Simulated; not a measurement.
# CoSi2/CaF2/CoSi2: conductance against the thickness of the layer, part 5 of 6

Wanted: T(E), the conductance and its decay constant for CoSi2/CaF2/CoSi2. Both electrodes are CoSi2 fluorite(111); the barrier is CaF2 fluorite(111) (whole trilayers). In the first transport cell, after relaxation, the nearest pair of electrode and barrier is Si–F at 3.02 Å, along the normal, too long for a bond, at the lower face and Si–F at 3.02 Å, along the normal, too long for a bond, at the upper one. A gap without bonds adds to the barrier. All share a net of side 3.79 Å, which strains the lower electrode by +0.0 % and the barrier by -2.7 %, against typed lattice constants near PBE's. The first steps treat the bulk electrodes alone.

PBE DFT, plane waves, PAW files (the session's first sound run).

So far, transmission at the Fermi level (a spin, zone mean): step 4 (T(E) of the junction) 5.1e-8; step 5 (58 atoms, atomic planes in the barrier 6, gap between the …) 4.7e-6. Also channels of the lower lead: step 4 1.27.

## 6. Conductance, 61 atoms

Level of this step: PBE DFT, plane waves, PAW files; ballistic transmission by layer matching between semi-infinite leads.

System of this step: CoSi2/CaF2/CoSi2. The cell holds 61 atoms: 18 Co, 34 Si, 6 F and 3 Ca. Its edges and angles: a = 3.790 Å, b = 3.790 Å, c = 79.089 Å, α = 90.0°, β = 90.0°, γ = 120.0°. Regions: left electrode, 26 atoms (9 Co and 17 Si); barrier, 9 atoms (6 F and 3 Ca); right electrode, 26 atoms (17 Si and 9 Co). Vacuum lies along c.

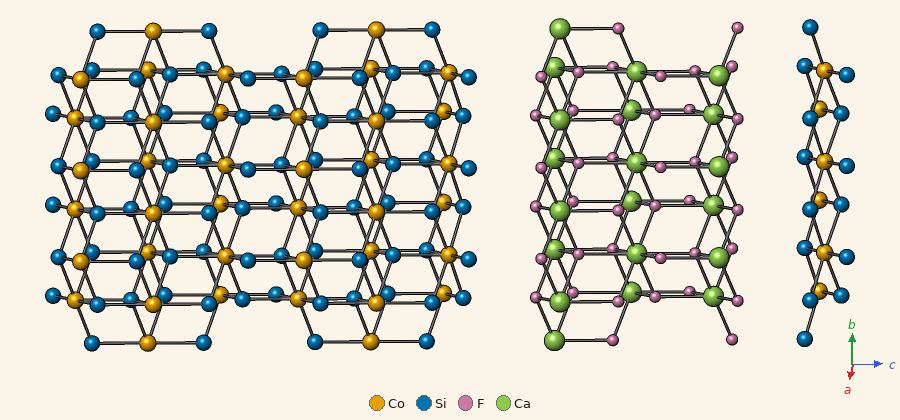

The cell of this step (cobalt orange, silicon blue, fluorine pink, calcium green). Drawn is a stretch of 33 Å of the 65 Å that the atoms span along c, seen along the normal of the bc plane, with neighbouring cells across it.

Barrier layers are added or taken out in the middle, and the relaxed faces stay.

File input.yaml:

```yaml
crystal:
  lattice:
    - [3.79, 0.0, 0.0]
    - [-1.895, 3.2822362803, 0.0]
    - [0.0, 0.0, 79.0894882917]
  atoms:
    - { symbol: Co, position: [0.66666667, 0.33333333, 0.0885073371] }
    - { symbol: Si, position: [0.0, 0.0, 0.0982560723] }
    - { symbol: Si, position: [0.66666667, 0.33333333, 0.1178489819] }
    - { symbol: Co, position: [0.0, 0.0, 0.1275977171] }
    - { symbol: Si, position: [0.33333333, 0.66666667, 0.1373464522] }
    - { symbol: Si, position: [0.0, 0.0, 0.1569393619] }
    - { symbol: Co, position: [0.33333333, 0.66666667, 0.1666880971] }
    - { symbol: Si, position: [0.66666667, 0.33333333, 0.1764368322] }
    - { symbol: Si, position: [0.33333333, 0.66666667, 0.1960297419] }
    - { symbol: Co, position: [0.66666667, 0.33333333, 0.2057784771] }
    - { symbol: Si, position: [0.0, 0.0, 0.2155272122] }
    - { symbol: Si, position: [0.66666667, 0.33333333, 0.2351201219] }
    - { symbol: Co, position: [0.0, 0.0, 0.2448688571] }
    - { symbol: Si, position: [0.33333333, 0.66666667, 0.2546175922] }
    - { symbol: Si, position: [0.0, 0.0, 0.2742105019] }
    - { symbol: Co, position: [0.33333333, 0.66666667, 0.2839592371] }
    - { symbol: Si, position: [0.66666667, 0.33333333, 0.2937079722] }
    - { symbol: Si, position: [0.33333333, 0.66666667, 0.3133008819] }
    - { symbol: Co, position: [0.66666667, 0.33333333, 0.3230496171] }
    - { symbol: Si, position: [0.0, 0.0, 0.3327983522] }
    - { symbol: Si, position: [0.66666667, 0.33333333, 0.3523912619] }
    - { symbol: Co, position: [0.0, 0.0, 0.3621399971] }
    - { symbol: Si, position: [0.33333333, 0.66666667, 0.3718887322] }
    - { symbol: Si, position: [0.0, 0.0, 0.3914816419] }
    - { symbol: Co, position: [0.33333333, 0.66666667, 0.4012303771] }
    - { symbol: Si, position: [0.66666667, 0.33333333, 0.4097144988] }
    - { symbol: F, position: [0.66666667, 0.33333333, 0.4479248294] }
    - { symbol: Ca, position: [0.0, 0.0, 0.4586742694] }
    - { symbol: F, position: [0.33333333, 0.66666667, 0.4693166256] }
    - { symbol: F, position: [0.0, 0.0, 0.4893658885] }
    - { symbol: Ca, position: [0.33333333, 0.66666667, 0.5000000025] }
    - { symbol: F, position: [0.66666667, 0.33333333, 0.5106340761] }
    - { symbol: F, position: [0.33333333, 0.66666667, 0.5306833606] }
    - { symbol: Ca, position: [0.66666667, 0.33333333, 0.5413256981] }
    - { symbol: F, position: [0.0, 0.0, 0.5520751569] }
    - { symbol: Si, position: [0.0, 0.0, 0.5902855006] }
    - { symbol: Co, position: [0.33333333, 0.66666667, 0.5987696229] }
    - { symbol: Si, position: [0.66666667, 0.33333333, 0.6085183581] }
    - { symbol: Si, position: [0.33333333, 0.66666667, 0.6281112678] }
    - { symbol: Co, position: [0.66666667, 0.33333333, 0.6378600029] }
    - { symbol: Si, position: [0.0, 0.0, 0.6476087381] }
    - { symbol: Si, position: [0.66666667, 0.33333333, 0.6672016478] }
    - { symbol: Co, position: [0.0, 0.0, 0.6769503829] }
    - { symbol: Si, position: [0.33333333, 0.66666667, 0.6866991181] }
    - { symbol: Si, position: [0.0, 0.0, 0.7062920278] }
    - { symbol: Co, position: [0.33333333, 0.66666667, 0.7160407629] }
    - { symbol: Si, position: [0.66666667, 0.33333333, 0.7257894981] }
    - { symbol: Si, position: [0.33333333, 0.66666667, 0.7453824078] }
    - { symbol: Co, position: [0.66666667, 0.33333333, 0.7551311429] }
    - { symbol: Si, position: [0.0, 0.0, 0.7648798781] }
    - { symbol: Si, position: [0.66666667, 0.33333333, 0.7844727878] }
    - { symbol: Co, position: [0.0, 0.0, 0.7942215229] }
    - { symbol: Si, position: [0.33333333, 0.66666667, 0.8039702581] }
    - { symbol: Si, position: [0.0, 0.0, 0.8235631678] }
    - { symbol: Co, position: [0.33333333, 0.66666667, 0.8333119029] }
    - { symbol: Si, position: [0.66666667, 0.33333333, 0.8430606381] }
    - { symbol: Si, position: [0.33333333, 0.66666667, 0.8626535478] }
    - { symbol: Co, position: [0.66666667, 0.33333333, 0.8724022829] }
    - { symbol: Si, position: [0.0, 0.0, 0.8821510181] }
    - { symbol: Si, position: [0.66666667, 0.33333333, 0.9017439277] }
    - { symbol: Co, position: [0.0, 0.0, 0.9114926629] }
kpoints:
  mp_grid: { grid: [8, 8, 1] }
scf:
  occupations: { method: fermi_dirac, width: 0.1 }
  max_iter: 150
hamiltonian:
  xc: pbe
output:
  transmission:
    kmesh: [24, 24]
    e_range: [-0.26, 0.27]
    de: 0.0375
    leads: [[11, 14], [47, 50]]
```

Command:

```
> dft run input.yaml --threads 8 --pin off --max-ram 24576MiB --backend cpu --events-out ev --progress --plain --runs-dir out
```

Numbers of over 12 decimals in the logs are rounded to 6 here.

What it wrote:

```text
[...]
Crystal: 61 atoms, lattice volume = 983.848 Å³
Basis set: ecut = 420 eV, 19273 PW (Γ)
Bands: 318, of which v1, the nominal top of the filled ones, is band 257 counted from 1 (256 counted from 0)
Symmetry: 12 space group operations
[...]
k-points: 10 of 64
[...]
SCF iter   1: F=—  HF=-124225.969796 eV  |F-HF|=—  |Δ(HF+E_count)|=         —  Δρ=1.08e-2  dr2=2.22e1  ethr=1.77e-3  ⟨swp⟩=9.1  Hψ=16815  notcnv=0  defer=190
[...]
SCF iter  12: F=-124225.782897 eV  HF=-124225.782897 eV  |F-HF|=2.52e-8  |Δ(HF+E_count)|=   1.20e-8  Δρ=2.39e-6  dr2=5.17e-8  ethr=1.95e-11  ⟨swp⟩=18.2  Hψ=16676  notcnv=0
SCF 1 converged in 12 iterations: F = -124225.782897 eV  dr2 = 5.17e-8
[...]
transmission: 368 of 3660 steps passed
transmission: 736 of 3660 steps passed
[...]
transmission: 3660 of 3660 steps passed
SCF converged after 12 iterations
Free energy (F): -124225.782897 eV
[...]
Internal energy: -124224.984238 eV  (E = F + TS)
E sigma→0 (E₀):  -124225.383567 eV
Entropy (-TS):   -0.798659 eV (-13.093 meV/atom)
Fermi energy:    8.785943 eV
[...]
--- Band table (eV; the first three rows and the last of 10) ---
  k-point 0: bands = [... 253 lower, 10.3144, 10.5484, 10.5513, 10.7169, 10.7176, 10.8248, 10.8248, 10.8248, ... 57 higher]
  k-point 1: bands = [... 253 lower, 9.8051, 10.0568, 10.0568, 10.1795, 10.1800, 10.2823, 10.2823, 10.4820, ... 57 higher]
  k-point 2: bands = [... 253 lower, 8.9709, 9.1981, 9.1981, 9.3313, 9.3313, 9.6136, 9.6136, 9.6913, ... 57 higher]
  k-point 9: bands = [... 253 lower, 8.1750, 8.2274, 8.2274, 8.2641, 8.2641, 8.2782, 8.2782, 8.3074, ... 57 higher]
--- Transmission ---
  basis      : 109 plane waves across, 60 finite elements along
  points     : 61, standing for a mesh of 24 x 24
[...]
filled         : 11.0 meV over the level at which it is neutral
    channels       : 1.307292e0 a spin
[...]
slowest decay  : 0.0876 /Å at (0.3333, 0.2083)
[...]
filled         : 11.0 meV over the level at which it is neutral
    channels       : 1.307292e0 a spin
[...]
slowest decay  : 0.0876 /Å at (0.3333, 0.2083)
  junction   : crystal 0 to crystal 1, 20.91 to 58.18 Å
    transmission   : 5.143929e-8 a spin
[...]
resistance     : 3.0281e4 Ω µm² beyond half of each lead's own
```

Wall time 3.3 min (8 threads of Arm Neoverse V1, shared host); peak memory 12 GiB.

Numbers from this step:

- free energy: -124225.7829 eV
- Fermi energy: 8.786 eV
- transmission at the Fermi level (a spin, zone mean): 5.14e-8
- junction conductance: 33024000 S/m²
- error estimates by source, in the log's order: 0.1, 41.4, 4.9, 492.9, 0.1 %
- resistance-area product beyond the leads: 30281 Ω um²

One spin. Table of transmission, zone mean by energy, zero at the Fermi level:

```csv
energy (eV),"transmission, zone mean"
-0.260,4.1e-8
-0.223,4.4e-8
-0.185,4.7e-8
-0.147,4.8e-8
-0.110,4.8e-8
-0.072,5.0e-8
-0.035,5.1e-8
0.003,5.1e-8
0.040,5.3e-8
0.077,5.8e-8
0.115,6.1e-8
0.152,6.2e-8
0.190,6.3e-8
0.228,6.5e-8
0.265,7.1e-8
```

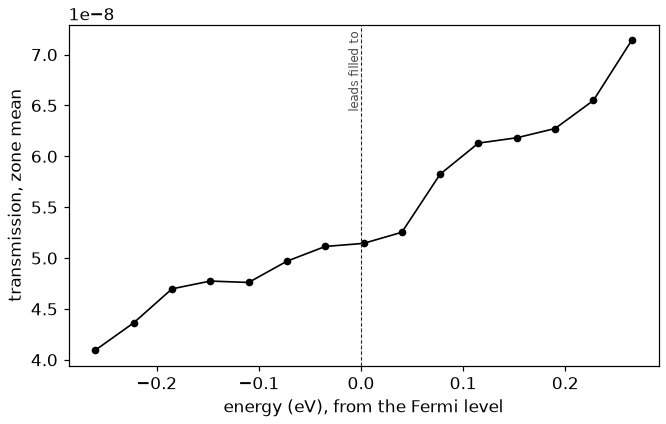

Transmission, zone mean, plotted against energy.

One spin. The open channels, zone mean, lower lead = upper lead by energy, zero at the Fermi level:

```csv
energy (eV),"open channels, zone mean, lower lead = upper lead"
-0.260,1.56
-0.223,1.54
-0.185,1.49
-0.147,1.44
-0.110,1.40
-0.072,1.38
-0.035,1.32
0.003,1.31
0.040,1.26
0.077,1.21
0.115,1.21
0.152,1.20
0.190,1.16
0.228,1.14
0.265,1.09
```

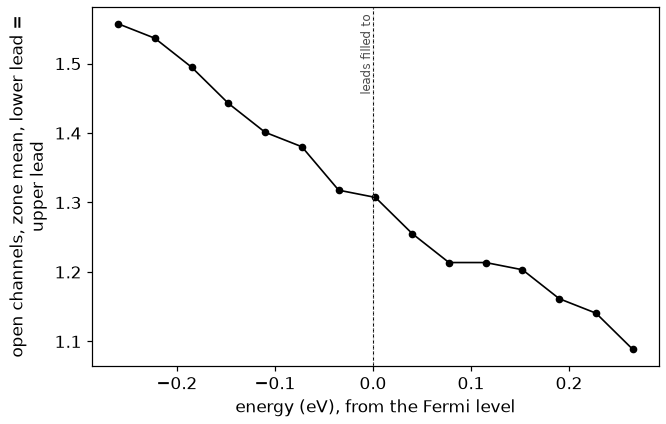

Open channels, zone mean, lower lead = upper lead against energy.

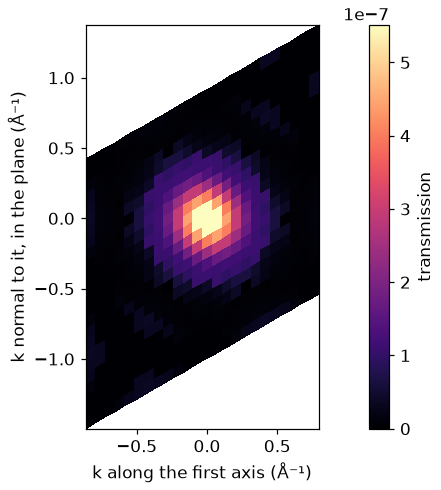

Transmission over k1 and k2. At 0.0025 eV from the Fermi level.

G = 3.3e7 S/m² (1/G = 30281 Ω µm²), 0.011 times the step before of this kind. The largest error estimate is 493 %, from the leads' potential steps. In the worse lead the potential repeats within 6.9 meV, which the program lets pass, though it still puts 493 % of error on the junction's conductance through them.

## 7. Conductance, atomic planes in the barrier 12, gap between the electrodes 17.55 Å

System of this step: CoSi2/CaF2/CoSi2. The cell holds 64 atoms: 18 Co, 34 Si, 8 F and 4 Ca. Cell: a = 3.790 Å, b = 3.790 Å, c = 82.357 Å, α = 90.0°, β = 90.0°, γ = 120.0°. Regions: left electrode, 26 atoms (9 Co and 17 Si); barrier, 12 atoms (8 F and 4 Ca); right electrode, 26 atoms (17 Si and 9 Co). Vacuum lies along c.

Barrier layers are added or taken out in the middle, and the relaxed faces stay.

File input.yaml:

```yaml
crystal:
  lattice:
    - [3.79, 0.0, 0.0]
    - [-1.895, 3.2822362803, 0.0]
    - [0.0, 0.0, 82.3572660184]
  atoms:
    - { symbol: Co, position: [0.66666667, 0.33333333, 0.0849955364] }
    - { symbol: Si, position: [0.0, 0.0, 0.0943574605] }
    - { symbol: Si, position: [0.66666667, 0.33333333, 0.1131729612] }
    - { symbol: Co, position: [0.0, 0.0, 0.1225348854] }
    - { symbol: Si, position: [0.33333333, 0.66666667, 0.1318968095] }
    - { symbol: Si, position: [0.0, 0.0, 0.1507123102] }
    - { symbol: Co, position: [0.33333333, 0.66666667, 0.1600742344] }
    - { symbol: Si, position: [0.66666667, 0.33333333, 0.1694361585] }
    - { symbol: Si, position: [0.33333333, 0.66666667, 0.1882516592] }
    - { symbol: Co, position: [0.66666667, 0.33333333, 0.1976135834] }
    - { symbol: Si, position: [0.0, 0.0, 0.2069755075] }
    - { symbol: Si, position: [0.66666667, 0.33333333, 0.2257910082] }
    - { symbol: Co, position: [0.0, 0.0, 0.2351529323] }
    - { symbol: Si, position: [0.33333333, 0.66666667, 0.2445148565] }
    - { symbol: Si, position: [0.0, 0.0, 0.2633303572] }
    - { symbol: Co, position: [0.33333333, 0.66666667, 0.2726922813] }
    - { symbol: Si, position: [0.66666667, 0.33333333, 0.2820542055] }
    - { symbol: Si, position: [0.33333333, 0.66666667, 0.3008697062] }
    - { symbol: Co, position: [0.66666667, 0.33333333, 0.3102316303] }
    - { symbol: Si, position: [0.0, 0.0, 0.3195935545] }
    - { symbol: Si, position: [0.66666667, 0.33333333, 0.3384090552] }
    - { symbol: Co, position: [0.0, 0.0, 0.3477709793] }
    - { symbol: Si, position: [0.33333333, 0.66666667, 0.3571329034] }
    - { symbol: Si, position: [0.0, 0.0, 0.3759484042] }
    - { symbol: Co, position: [0.33333333, 0.66666667, 0.3853103283] }
    - { symbol: Si, position: [0.66666667, 0.33333333, 0.3934578164] }
    - { symbol: F, position: [0.66666667, 0.33333333, 0.4301520347] }
    - { symbol: Ca, position: [0.0, 0.0, 0.4404749576] }
    - { symbol: F, position: [0.33333333, 0.66666667, 0.4506950456] }
    - { symbol: F, position: [0.0, 0.0, 0.4699487924] }
    - { symbol: Ca, position: [0.33333333, 0.66666667, 0.4801609652] }
    - { symbol: F, position: [0.66666667, 0.33333333, 0.4903730992] }
    - { symbol: F, position: [0.33333333, 0.66666667, 0.5096268668] }
    - { symbol: Ca, position: [0.66666667, 0.33333333, 0.5198390396] }
    - { symbol: F, position: [0.0, 0.0, 0.5300511736] }
    - { symbol: F, position: [0.66666667, 0.33333333, 0.5493049412] }
    - { symbol: Ca, position: [0.0, 0.0, 0.5595250112] }
    - { symbol: F, position: [0.33333333, 0.66666667, 0.5698479522] }
    - { symbol: Si, position: [0.33333333, 0.66666667, 0.606542183] }
    - { symbol: Co, position: [0.66666667, 0.33333333, 0.6146896717] }
    - { symbol: Si, position: [0.0, 0.0, 0.6240515958] }
    - { symbol: Si, position: [0.66666667, 0.33333333, 0.6428670966] }
    - { symbol: Co, position: [0.0, 0.0, 0.6522290207] }
    - { symbol: Si, position: [0.33333333, 0.66666667, 0.6615909448] }
    - { symbol: Si, position: [0.0, 0.0, 0.6804064455] }
    - { symbol: Co, position: [0.33333333, 0.66666667, 0.6897683697] }
    - { symbol: Si, position: [0.66666667, 0.33333333, 0.6991302938] }
    - { symbol: Si, position: [0.33333333, 0.66666667, 0.7179457945] }
    - { symbol: Co, position: [0.66666667, 0.33333333, 0.7273077187] }
    - { symbol: Si, position: [0.0, 0.0, 0.7366696428] }
    - { symbol: Si, position: [0.66666667, 0.33333333, 0.7554851435] }
    - { symbol: Co, position: [0.0, 0.0, 0.7648470677] }
    - { symbol: Si, position: [0.33333333, 0.66666667, 0.7742089918] }
    - { symbol: Si, position: [0.0, 0.0, 0.7930244925] }
    - { symbol: Co, position: [0.33333333, 0.66666667, 0.8023864166] }
    - { symbol: Si, position: [0.66666667, 0.33333333, 0.8117483408] }
    - { symbol: Si, position: [0.33333333, 0.66666667, 0.8305638415] }
    - { symbol: Co, position: [0.66666667, 0.33333333, 0.8399257656] }
    - { symbol: Si, position: [0.0, 0.0, 0.8492876898] }
    - { symbol: Si, position: [0.66666667, 0.33333333, 0.8681031905] }
    - { symbol: Co, position: [0.0, 0.0, 0.8774651146] }
    - { symbol: Si, position: [0.33333333, 0.66666667, 0.8868270388] }
    - { symbol: Si, position: [0.0, 0.0, 0.9056425395] }
    - { symbol: Co, position: [0.33333333, 0.66666667, 0.9150044636] }
kpoints:
  mp_grid: { grid: [8, 8, 1] }
scf:
  occupations: { method: fermi_dirac, width: 0.1 }
  max_iter: 150
hamiltonian:
  xc: pbe
output:
  transmission:
    kmesh: [24, 24]
    e_range: [-0.26, 0.27]
    de: 0.0375
    leads: [[11, 14], [50, 53]]
```

What it wrote:

```text
[...]
Crystal: 64 atoms, lattice volume = 1024.498 Å³
Basis set: ecut = 420 eV, 20087 PW (Γ)
Bands: 333, of which v1, the nominal top of the filled ones, is band 269 counted from 1 (268 counted from 0)
Symmetry: 12 space group operations
[...]
k-points: 10 of 64
[...]
channels       : 1.307292e0 a spin
[...]
slowest decay  : 0.0874 /Å at (0.3333, 0.2083)
[...]
filled         : 10.9 meV over the level at which it is neutral
    channels       : 1.307292e0 a spin
[...]
slowest decay  : 0.0874 /Å at (0.3333, 0.2083)
  junction   : crystal 0 to crystal 1, 20.91 to 61.44 Å
    transmission   : 8.596894e-10 a spin
[...]
resistance     : 1.8517e6 Ω µm² beyond half of each lead's own
[key lines of the parts left out:]
SCF converged after 12 iterations
Free energy (F): -127665.569814 eV
Fermi energy:    8.723981 eV
```

The job ended after 3.3 min (8 threads; peak memory 13 GiB).

G = 5.4e5 S/m² (1/G = 1.9e6 Ω µm²), 0.016 times the step before of this kind. Apart from band edges and resonances, the largest error estimate is 6.3 %, from the mesh across the current. For edges and narrow resonances that could lie between the energies solved the program puts 24 %, while dropping every other energy moves G by 0 %. In the worse lead the potential repeats within 6.9 meV, which the program lets pass.

[end of part 5 of 6]

[Logs are printed without paths, hosts, clocks, repeated set-up lines and the standing remarks that a program may print on its own settings, such as how far it seeks lower states.]

[Hosts, paths, dates, database ids (printed as entryN), source tags and the programs' standing remarks are cut or masked in the printed files.]
